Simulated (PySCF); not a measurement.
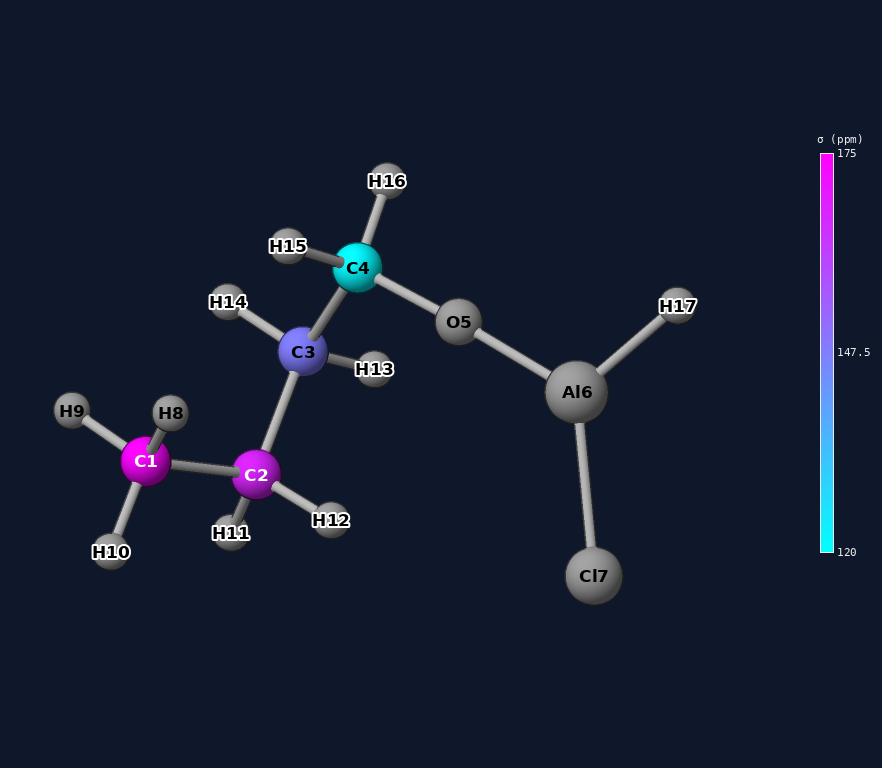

Atoms are coloured by their isotropic NMR shieldings (C only, the others grey). The geometry was computed by an optimisation with GFN2-xTB. No frequency run is at hand to confirm it as a minimum. Method: GIAO PBE0/pcSseg-1 NMR shielding, non-relativistic, gas phase (PySCF 2.14.0).

> Which C atom is the most shielded (lowest chemical shift)?

C1 (173.5 ppm).

> Which C atom is the least shielded (highest chemical shift)?

C4 (121.4 ppm).

> How wide is the range of C shifts?

52.1 ppm.

Give the isotropic NMR shieldings of the C atoms atom by atom.

| atom | σ (ppm) |
| --- | --- |
| C1 | 173.5 |
| C2 | 166.9 |
| C3 | 147.8 |
| C4 | 121.4 |

The geometry is semi-empirical. Around Al such bond lengths and angles can be off by a tenth of an ångström or more and by several degrees, and values that hang on the shape move with them.

Cost: the PBE0/pcSseg-1 NMR shielding run behind this (17 atoms in its input) took 60 s of wall time on one thread of Arm Neoverse N1, with a peak memory of 0.83 GiB. The host was shared, so the time is rough.
